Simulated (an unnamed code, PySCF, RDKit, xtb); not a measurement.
**Solving SiN2H3Cl, step by step**

Given the formula SiN2H3Cl and nothing else, which arrangement of the atoms is the most stable in the gas at 400 K, and what are its properties?

The funnel: GFN2-xTB relaxations, single points with a density functional, relaxations at B3LYP/6-31G*, harmonic vibrations, and a last energy at a higher level. All values are calculated.

7 further runs of the same task are left out: 7 set aside as unsound or not needed.

## (1) Possible bonding patterns

All bonding patterns within simple valence rules are listed by program: one Lewis structure each, at most two rings and one unusual centre or charged pair. O–O, O–halogen and N–halogen bonds and N–N–N chains are not drawn. That gives 13 candidates.

```
label                 SMILES     spin
 c197            N=N[SiH2]Cl  singlet
 c200   [NH-]/[NH+]=[SiH]\Cl  singlet
 c308               NN[Si]Cl  singlet
 c380   [NH-]/[NH+]=[SiH]/Cl  singlet
 c414            N=[Si](N)Cl  singlet
 c486       Cl[Si-]1N[NH2+]1  singlet
 c589           N/N=[SiH]/Cl  singlet
 c605           N/N=[SiH]\Cl  singlet
 c666      N#[Si-]([NH3+])Cl  singlet
 c684            Cl[SiH]1NN1  singlet
 c686     [N-]=[NH+][SiH2]Cl  singlet
 c762               NN[Si]Cl  triplet
 c899  Cl[Si@@H]1[N-][NH2+]1  singlet
```

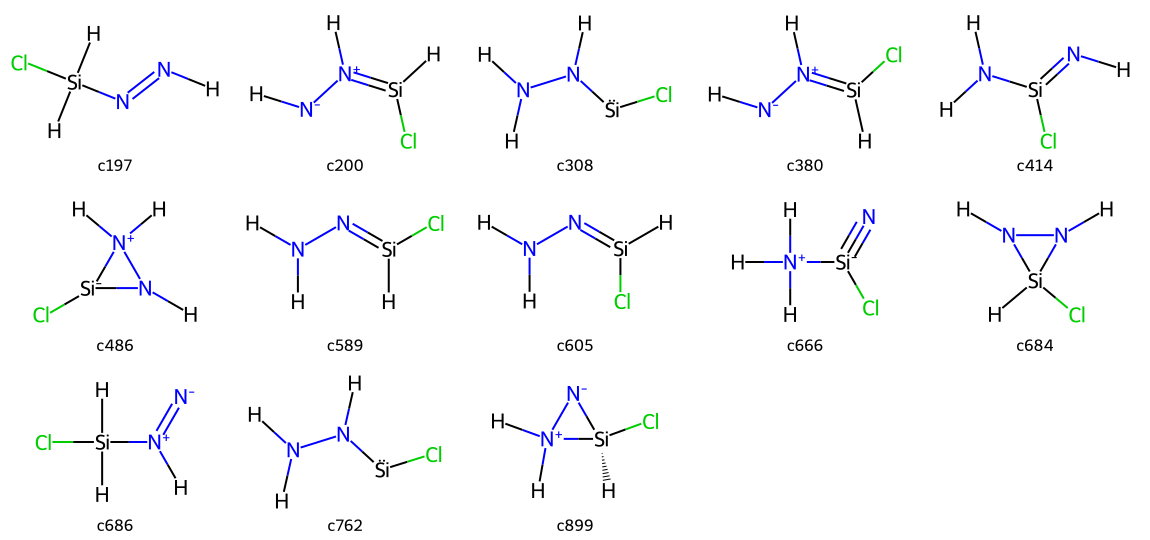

Structural formulas of the candidates.

Candidates are built by distance geometry, with a force field where one applies, in up to four conformers (letters a to d). 5 starts with atoms placed at random are added, to find patterns that the rules miss.

## (2) Search with GFN2-xTB

All 22 starts are relaxed the same way. One of them, c865 (atoms placed at random), in full:

start.xyz reads:

```xyz
7
c865
Cl    -0.380920    -0.886530     1.972190
N     -0.061180     1.240720    -0.235250
N     -1.005040     1.156350     0.575280
Si     1.944700     0.197630     0.585270
H     -0.124030    -0.621060     0.875110
H      1.188700     0.368310    -1.055190
H      1.418530     1.772250     0.050200
```

Started as:

```
xtb start.xyz --gfn 2 --opt
```

What it wrote, shortened:

```text
* xtb version 6.7.1
[...]
          :  # basis functions                  31          :
[...]
          :  # electrons                        24          :
[...]
          :  Hamiltonian                  GFN2-xTB          :
[...]
          :  net charge                          0          :
          :  unpaired electrons                  0          :
[...]
   *** convergence criteria satisfied after 18 iterations ***
[...]
   *** GEOMETRY OPTIMIZATION CONVERGED AFTER 52 ITERATIONS ***
[...]
   *** convergence criteria satisfied after 3 iterations ***
[...]
         ::                     SUMMARY                     ::
         :::::::::::::::::::::::::::::::::::::::::::::::::::::
         :: total energy             -13.631036078059 Eh    ::
         :: gradient norm              0.000286554046 Eh/a0 ::
         :: HOMO-LUMO gap              0.934556209634 eV    ::
         ::.................................................::
         :: SCC energy               -13.719105004726 Eh    ::
         :: -> isotropic ES            0.023075055170 Eh    ::
         :: -> anisotropic ES          0.000799107241 Eh    ::
         :: -> anisotropic XC          0.021417709293 Eh    ::
         :: -> dispersion             -0.004322898108 Eh    ::
         :: repulsion energy           0.088068926667 Eh    ::
         :: add. restraining           0.000000000000 Eh    ::
         :: total charge              -0.000000000000 e     ::
         :::::::::::::::::::::::::::::::::::::::::::::::::::::
[...]
        12        2.0000           -0.3605874              -9.8121 (HOMO)
        13                         -0.3262431              -8.8775 (LUMO)
[...]
     #   Z          covCN         q      C6AA      α(0)
     1  17          0.804    -0.251   107.004    15.824
     2   7          1.800    -0.155    25.128     7.426
     3   7          1.869    -0.114    24.247     7.299
     4  14          3.497     0.496   100.800    19.434
     5   1          0.857     0.121     1.620     1.994
     6   1          0.921    -0.048     4.052     3.148
     7   1          0.921    -0.048     4.054     3.149
[...]
     #   Z sym  total        # sym  WBO       # sym  WBO       # sym  WBO
 ---------------------------------------------------------------------------
     1  17      1.211 --     4      1.081
     2   7      3.190 --     3      2.002     4      1.041
     3   7      3.039 --     2      2.002     5      0.936
     4  14      3.945 --     1      1.081     2      1.041     6      0.874
                             7      0.874
     5   1      0.985 --     3      0.936
     6   1      0.998 --     4      0.874
     7   1      0.998 --     4      0.874
 ---------------------------------------------------------------------------
[...]
molecular dipole:
                 x           y           z       tot (Debye)
 q only:        0.368       0.243      -0.313
   full:        0.692      -0.257       0.106       1.896
molecular quadrupole (traceless):
[...]
          | TOTAL ENERGY              -13.631036078059 Eh   |
          | GRADIENT NORM               0.000286554046 Eh/α |
          | HOMO-LUMO GAP               0.934556209634 eV   |
           -------------------------------------------------
[...]
```

## (3) The minima found

22 of the 22 relaxations converged; 8 ended on a minimum already found. 14 distinct structures remain:

```
label             start            SMILES after     spin  energy (kcal/mol)           note
c414a             drawn             N=[Si](N)Cl  singlet                0.0               
c589a             drawn            N/N=[SiH]/Cl  singlet               30.2               
c605a  drawn and random            N/N=[SiH]\Cl  singlet               32.1               
c684a             drawn             Cl[SiH]1NN1  singlet               33.3               
c308b             drawn                NN[Si]Cl  singlet               43.5               
c197a  drawn and random             N=N[SiH2]Cl  singlet               44.1               
c666a             drawn              N.N#[Si]Cl  singlet               44.3     fell apart
c486b             drawn                NN[Si]Cl  singlet               46.2  bonds changed
 c515            random              Cl.N#[Si]N  singlet               49.1     fell apart
c899a             drawn   Cl[Si@@H]1[N-][NH2+]1  singlet               49.5               
c200a             drawn    [NH-]/[NH+]=[SiH]\Cl  singlet               64.6               
c686a             drawn      [N-]=[NH+][SiH2]Cl  singlet               71.5               
 c231            random  [ClH].[NH]1[NH][Si]1 ‡  singlet               81.5      H-bridged
c762b             drawn                NN[Si]Cl  triplet              103.2
```

‡ marks the bonded skeleton alone, with all bonds drawn single: no Lewis structure was assigned that passes a check against the bond lengths.

GFN2-xTB has no spin polarisation, so it can't rank spin states and is rough for open shells.

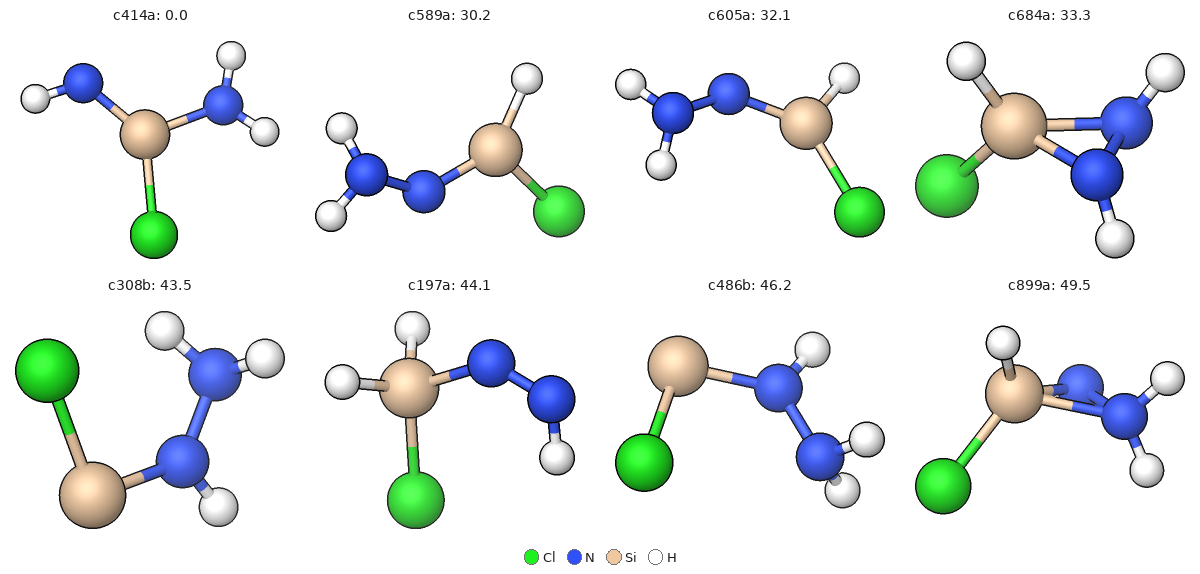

The 8 lowest minima that did not fall apart, with their GFN2-xTB energies in kcal/mol.

## (4) Second filter: single points

A choice of the minima (the low ones first, few conformers of a pattern, up to a cap) and the lowest that fell apart get a single point at r2SCAN-D4/def2-SVP on the tight-binding geometry, and one at HF/STO-3G for comparison. The lowest singlets are also tried as triplets at the same geometry (label ending in t). The first, c414a:

input.yaml reads:

```yaml
crystal:
  periodic: [false, false, false]
  atoms:
    - {symbol: Cl, position_ang: [2.674080, -0.901385, 0.797862]}
    - {symbol: N, position_ang: [-0.593884, -1.395591, 0.218838]}
    - {symbol: "N", position_ang: [1.220191, -0.356615, -1.735632]}
    - {symbol: Si, position_ang: [0.901018, -0.937882, -0.174527]}
    - {symbol: H, position_ang: [-0.809521, -1.825342, 1.106585]}
    - {symbol: H, position_ang: [0.462425, -0.228443, -2.382027]}
    - {symbol: H, position_ang: [2.035646, 0.189245, -1.961356]}
basis:
  gaussian: {orbitals: def2-SVP}
hamiltonian: {xc: {name: r2SCAN}, dispersion: d4}
scf: {lower_state_search: "off"}
output: {orbitals: {seedname: orbitals}}
```

Started as:

```
dft run input.yaml --threads 1 --pin off --max-ram 2610MiB --events-out events.jsonl --progress --plain --runs-dir runs
```

What it wrote, shortened:

```text
Warning: RAYON_NUM_THREADS=1 ignored (pool sized by the plan → 1); use --threads N
Functional definition: r2SCAN
  name "r2SCAN"
[...]
909 factors; their error is unknown
[...]
mean field -23418.70330116 eV, -860.6214725503 hartree, gradient 2.0e-6 eV, S^2 0.000000; 0 other end points of the search recorded, 0 dependent functions left out
reference -23418.70330873 eV, -860.6214728287 hartree; 24, 24 occupied and 55, 55 virtual orbitals, 909 factors
Total energy: -23418.74196595 eV, -860.6228934553 hartree
Checks for a lower state left out: stability, starts, cluster_reference, orbital_swaps, neighbouring_geometries, increment
```

It took 3.9 s on 1 thread of Arm Neoverse N1, shared host.

Relative energies in kcal/mol, each column from its lowest structure that stays in one piece:

```
 label        SMILES     spin  GFN2-xTB  HF/STO-3G  r2SCAN-D4/def2-SVP
 c414a   N=[Si](N)Cl  singlet       0.0        0.0                 0.0
 c684a   Cl[SiH]1NN1  singlet      33.3        2.6                43.2
 c605a  N/N=[SiH]\Cl  singlet      32.1       33.0                52.6
 c589a  N/N=[SiH]/Cl  singlet      30.2       36.9                58.1
 c666a    N.N#[Si]Cl  singlet      44.3       91.5                79.5
c414at   N=[Si](N)Cl  triplet         –          –                99.6
c605at  N/N=[SiH]\Cl  triplet         –          –               111.0
c684at   Cl[SiH]1NN1  triplet         –          –               153.4
```

## (5) Refinement at B3LYP/6-31G*

3 candidates are relaxed at B3LYP/6-31G* (chosen among the lowest in one piece). The first, c414a:

input.yaml reads:

```yaml
crystal:
  periodic: [false, false, false]
  atoms:
    - {symbol: Cl, position_ang: [2.674080, -0.901385, 0.797862]}
    - {symbol: "N", position_ang: [-0.593884, -1.395591, 0.218838]}
    - {symbol: "N", position_ang: [1.220191, -0.356615, -1.735632]}
    - {symbol: Si, position_ang: [0.901018, -0.937882, -0.174527]}
    - {symbol: H, position_ang: [-0.809521, -1.825342, 1.106585]}
    - {symbol: H, position_ang: [0.462425, -0.228443, -2.382027]}
    - {symbol: H, position_ang: [2.035646, 0.189245, -1.961356]}
basis:
  gaussian:
    orbitals: 6-31G_st_-spherical.json
total_charge: 0
hamiltonian:
  xc: {name: B3LYP}
scf:
  lower_state_search: "off"
relax:
  f_tol: 0.003
```

The basis set 6-31G* is read from a file made from the Basis Set Exchange's data (not shown).

Started as:

```
dft run input.yaml --threads 1 --pin off --max-ram 2610MiB --events-out events.jsonl --progress --plain --runs-dir runs
```

What it wrote, shortened:

```text
Warning: RAYON_NUM_THREADS=1 ignored (pool sized by the plan → 1); use --threads N
[...]
Functional definition: B3LYP
  name "B3LYP"
[...]
784 factors; integrals over basis functions are off by at most 3.8e-4 eV
[...]
mean field -23430.01042066 eV, -861.0370015279 hartree, gradient 1.7e-6 eV, S^2 0.000000; 0 other end points of the search recorded, 0 dependent functions left out
[...]
reference -23430.01063937 eV, -861.0370095653 hartree; 24, 24 occupied and 46, 46 virtual orbitals, 784 factors
relax step   1: F+E_penalty+E_count = -23430.01042066 eV  Δ(F+E_penalty+E_count) = +0.000e0 eV  max|allowed force component| = 1.459e0 eV/Å  Δτ_max = 0.0000 Å  (16 SCF iters, accepted)
[...]
relax step   3: F+E_penalty+E_count = -23430.05068220 eV  Δ(F+E_penalty+E_count) = -5.612e-3 eV  max|allowed force component| = 1.180e-1 eV/Å  Δτ_max = 0.0236 Å  (23 SCF iters, accepted)
[...]
relax step   9: F+E_penalty+E_count = -23430.05608082 eV  Δ(F+E_penalty+E_count) = -2.958e-5 eV  max|allowed force component| = 2.863e-3 eV/Å  Δτ_max = 0.0035 Å  (13 SCF iters, accepted)
Total energy: -23430.05630090 eV, -861.0386875956 hartree
Atom 0 at     2.677208    -0.876314     0.836412 Å, force     0.002365     0.000242     0.001132 eV/Å
Atom 1 at    -0.575364    -1.439241     0.217755 Å, force    -0.001415    -0.000996     0.001510 eV/Å
Atom 2 at     1.182961    -0.264692    -1.708758 Å, force    -0.001076    -0.000890     0.001570 eV/Å
Atom 3 at     0.874652    -0.926081    -0.187617 Å, force    -0.001075     0.000649    -0.002863 eV/Å
Atom 4 at    -0.804260    -1.842375     1.118176 Å, force     0.000073     0.000387    -0.000727 eV/Å
Atom 5 at     0.448585    -0.180143    -2.398997 Å, force     0.000183     0.000334    -0.000399 eV/Å
Atom 6 at     2.086172     0.072833    -2.007227 Å, force     0.000946     0.000275    -0.000223 eV/Å
Dipole moment:     0.251176     0.200420    -0.360146 e Å
Checks for a lower state left out: stability, starts, cluster_reference, orbital_swaps, neighbouring_geometries, increment
```

It took 36 s on 1 thread of Arm Neoverse N1, shared host.

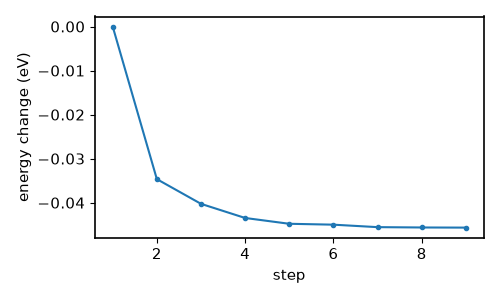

Energy along the run, all evaluated steps.

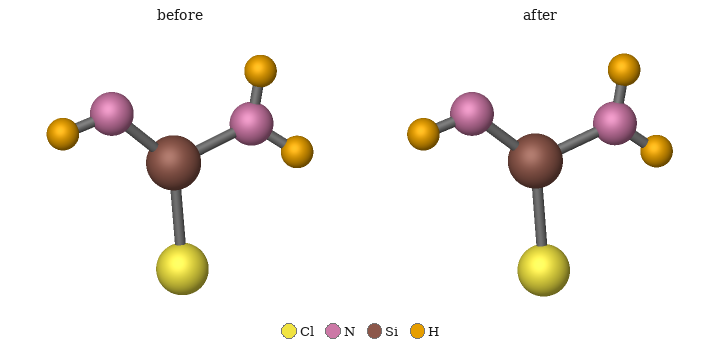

Before and after, at one scale.

After the run. Bond lengths: Cl1–Si4 2.074 Å, N2–Si4 1.591 Å, N3–Si4 1.687 Å, N2–H5 1.013 Å, N3–H6 1.011 Å, N3–H7 1.009 Å. Angles: Cl1–Si4–N2 132.4°, Cl1–Si4–N3 106.1°, N2–Si4–N3 121.5°, Si4–N2–H5 124.1°, Si4–N3–H6 121.0°, Si4–N3–H7 124.1°, H6–N3–H7 114.8°.

## (6) After refinement

```
label     spin  r2SCAN-D4/def2-SVP (kcal/mol)  B3LYP/6-31G*, relaxed (kcal/mol)  time
c414a  singlet                            0.0                               0.0  36 s
c684a  singlet                           43.2                              37.5  32 s
c605a  singlet                           52.6                              47.1  96 s
```

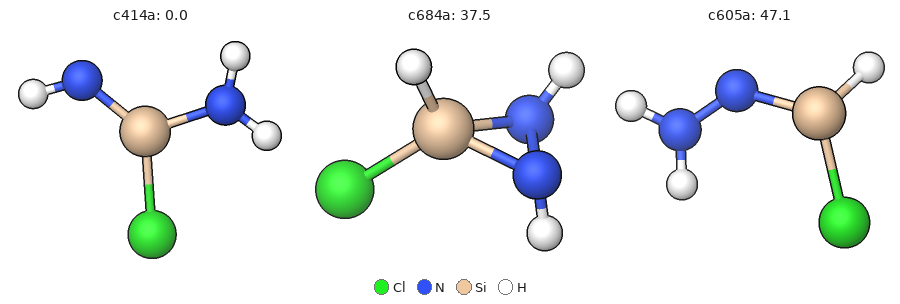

The relaxed structures, with energies at B3LYP/6-31G* in kcal/mol.

## (7) Are they minima? Harmonic frequencies

The lowest few in one piece go on as finalists. Harmonic vibrations at B3LYP/6-31G* test each finalist and give the zero-point energy and the thermal terms. The first, c414a:

input.yaml reads:

```yaml
basis:
  gaussian:
    orbitals: 6-31G_st_-spherical.json
crystal:
  periodic: [false, false, false]
  atoms:
    - {symbol: Cl, position_ang: [2.677208, -0.876314, 0.836412]}
    - {symbol: "N", position_ang: [-0.575364, -1.439241, 0.217755]}
    - {symbol: "N", position_ang: [1.182961, -0.264692, -1.708758]}
    - {symbol: Si, position_ang: [0.874652, -0.926081, -0.187617]}
    - {symbol: H, position_ang: [-0.804260, -1.842375, 1.118176]}
    - {symbol: H, position_ang: [0.448585, -0.180143, -2.398997]}
    - {symbol: H, position_ang: [2.086172, 0.072833, -2.007227]}
hamiltonian:
  xc: {name: B3LYP}
scf:
  lower_state_search: "off"
phonons: {}
```

The basis set 6-31G* is read from a file made from the Basis Set Exchange's data (not shown).

Started as:

```
dft run input.yaml --threads 1 --pin off --max-ram 2610MiB --events-out events.jsonl --progress --plain --runs-dir runs
```

What it wrote, shortened:

```text
Warning: RAYON_NUM_THREADS=1 ignored (pool sized by the plan → 1); use --threads N
[... 2 set-up lines as earlier in the session ...]
[...]
782 factors; integrals over basis functions are off by at most 3.9e-4 eV
[...]
mean field -23430.05608228 eV, -861.0386795614 hartree, gradient 1.1e-6 eV, S^2 0.000000; 0 other end points of the search recorded, 0 dependent functions left out
[...]
reference -23430.05630300 eV, -861.0386876725 hartree; 24, 24 occupied and 46, 46 virtual orbitals, 782 factors
[...]
782 factors; integrals over basis functions are off by at most 3.9e-4 eV
mean field -23430.05604889 eV, -861.0386783344 hartree, gradient 2.0e-6 eV, S^2 0.000000; 0 other end points of the search recorded, 0 dependent functions left out
[...]
reference -23430.05626964 eV, -861.0386864468 hartree; 24, 24 occupied and 46, 46 virtual orbitals, 782 factors
[...]
782 factors; integrals over basis functions are off by at most 3.9e-4 eV
[...]
Total energy: -23430.05630300 eV, -861.0386876725 hartree
Atom 0 at     2.677208    -0.876314     0.836412 Å, force     0.002346     0.000231     0.001150 eV/Å
Atom 1 at    -0.575364    -1.439241     0.217755 Å, force    -0.001367    -0.000966     0.001467 eV/Å
Atom 2 at     1.182961    -0.264692    -1.708758 Å, force    -0.001090    -0.000869     0.001509 eV/Å
Atom 3 at     0.874652    -0.926081    -0.187617 Å, force    -0.001068     0.000625    -0.002802 eV/Å
Atom 4 at    -0.804260    -1.842375     1.118176 Å, force     0.000073     0.000386    -0.000724 eV/Å
Atom 5 at     0.448585    -0.180143    -2.398997 Å, force     0.000156     0.000321    -0.000383 eV/Å
Atom 6 at     2.086172     0.072833    -2.007227 Å, force     0.000949     0.000273    -0.000216 eV/Å
Dipole moment:     0.251177     0.200421    -0.360145 e Å
Vibrations: 231.63 239.14 253.39 273.28 362.99 489.44 541.76 660.36 849.22 898.46 1198.01 1595.68 3600.63 3627.19 3708.36 cm⁻¹, zero-point energy 1.148686 eV
Checks for a lower state left out: stability, starts, cluster_reference, orbital_swaps, neighbouring_geometries, increment
```

It took 2.3 min on 1 thread of Arm Neoverse N1, shared host.

## (8) Zero-point energy and free-energy terms

At 400 K and 1 atm, ideal gas, rigid rotor and harmonic oscillator:

```
label        SMILES     spin  point group  lowest mode (cm⁻¹)  zero-point (kcal/mol)  G − E (kcal/mol)
c414a   N=[Si](N)Cl  singlet           Cs                 232                   26.5               0.1
c684a   Cl[SiH]1NN1  singlet           C1                 213                   26.0               0.2
c605a  N/N=[SiH]\Cl  singlet           C1                  58                   25.6              -1.7
```

Chiral structures get −RT ln 2 for their mirror image.

## (9) Energies at the top level

Each finalist gets a single point at CCSD(T)/def2-TZVP.

c414a, CCSD(T)/def2-TZVP:

input.yaml reads:

```yaml
crystal:
  periodic: [false, false, false]
  atoms:
    - symbol: Cl
      position_ang: [2.677208, -0.876314, 0.836412]
    - symbol: "N"
      position_ang: [-0.575364, -1.439241, 0.217755]
    - symbol: N
      position_ang: [1.182961, -0.264692, -1.708758]
    - symbol: Si
      position_ang: [0.874652, -0.926081, -0.187617]
    - symbol: H
      position_ang: [-0.804260, -1.842375, 1.118176]
    - symbol: H
      position_ang: [0.448585, -0.180143, -2.398997]
    - symbol: H
      position_ang: [2.086172, 0.072833, -2.007227]
basis:
  gaussian:
    orbitals: def2-TZVP
correlation:
  method: ccsd_t
  frozen_orbitals: {"N": 1, Cl: 5, Si: 5, H: 0}
```

Started as:

```
dft run input.yaml --threads 1 --pin off --max-ram 2610MiB --events-out events.jsonl --progress --plain --runs-dir runs
```

What it wrote, shortened:

```text
Warning: RAYON_NUM_THREADS=1 ignored (pool sized by the plan → 1); use --threads N
Functional definition: HF
  name "HF"
[...]
979 factors; integrals over basis functions are off by at most 1.4e-3 eV
[...]
mean field -23380.33526985 eV, -859.2114734066 hartree, gradient 3.0e-6 eV, S^2 0.000000; 0 other end points of the search recorded, 0 dependent functions left out
12 core orbitals not correlated: weight in the atoms' cores, before any rotation towards them, 1.000 or more for the frozen orbitals, at most 0.000 for the correlated occupied ones
reference -23380.33526985 eV, -859.2114734066 hartree; 12, 12 occupied and 130, 130 virtual orbitals, 979 factors
second order -19.30780636 eV of doubles, -0.00000000 eV of singles
cycle   1  -19.53648691 eV  change   -2.3e-1 eV  update   1.0e-1
[...]
cycle  10  -20.09442615 eV  change    2.5e-5 eV  update   1.6e-5
perturbative correction -0.89722805 eV, -0.0329725228 hartree
Total energy: -23401.32692406 eV, -859.9829024700 hartree
```

Run time: 83 s. Hardware: 1 thread of Arm Neoverse N1, shared host; peak memory 1 GiB.

## (10) c684a at CCSD(T)/def2-TZVP

input.yaml reads:

```yaml
crystal:
  periodic: [false, false, false]
  atoms:
    - {symbol: Cl, position_ang: [-0.794285, -1.440110, 1.160792]}
    - {symbol: "N", position_ang: [0.623871, 0.105295, -1.284501]}
    - {symbol: N, position_ang: [1.169934, -1.368388, -1.535455]}
    - {symbol: Si, position_ang: [0.880897, -0.897695, 0.102308]}
    - {symbol: H, position_ang: [2.029202, -0.813536, 1.018452]}
    - {symbol: H, position_ang: [1.393837, 0.719863, -1.553371]}
    - {symbol: H, position_ang: [0.403536, -1.841928, -2.015327]}
basis:
  gaussian:
    orbitals: def2-TZVP
correlation:
  method: ccsd_t
  frozen_orbitals: {"N": 1, Cl: 5, Si: 5, H: 0}
```

Started as:

```
dft run input.yaml --threads 1 --pin off --max-ram 2610MiB --events-out events.jsonl --progress --plain --runs-dir runs
```

What it wrote, shortened:

```text
Warning: RAYON_NUM_THREADS=1 ignored (pool sized by the plan → 1); use --threads N
[... 2 set-up lines as earlier in the session ...]
[...]
979 factors; integrals over basis functions are off by at most 1.0e-3 eV
[...]
mean field -23378.41575575 eV, -859.1409325645 hartree, gradient 4.7e-6 eV, S^2 0.000000; 0 other end points of the search recorded, 0 dependent functions left out
12 core orbitals not correlated: weight in the atoms' cores, before any rotation towards them, 1.000 or more for the frozen orbitals, at most 0.000 for the correlated occupied ones
reference -23378.41575575 eV, -859.1409325645 hartree; 12, 12 occupied and 130, 130 virtual orbitals, 979 factors
second order -19.32165364 eV of doubles, -0.00000000 eV of singles
cycle   1  -19.59223513 eV  change   -2.7e-1 eV  update   9.9e-2
[...]
cycle  10  -20.20828902 eV  change    2.2e-5 eV  update   1.4e-5
perturbative correction -0.92532715 eV, -0.0340051457 hartree
Total energy: -23399.54937193 eV, -859.9175786341 hartree
```

Wall time 89 s (1 thread of Arm Neoverse N1, shared host); peak memory 1 GiB.

For c605a the log finds that unrestricted Hartree-Fock orbitals lie lower, a sign to watch the closed-shell reference there.

(Part 1 of 2 ends here.)
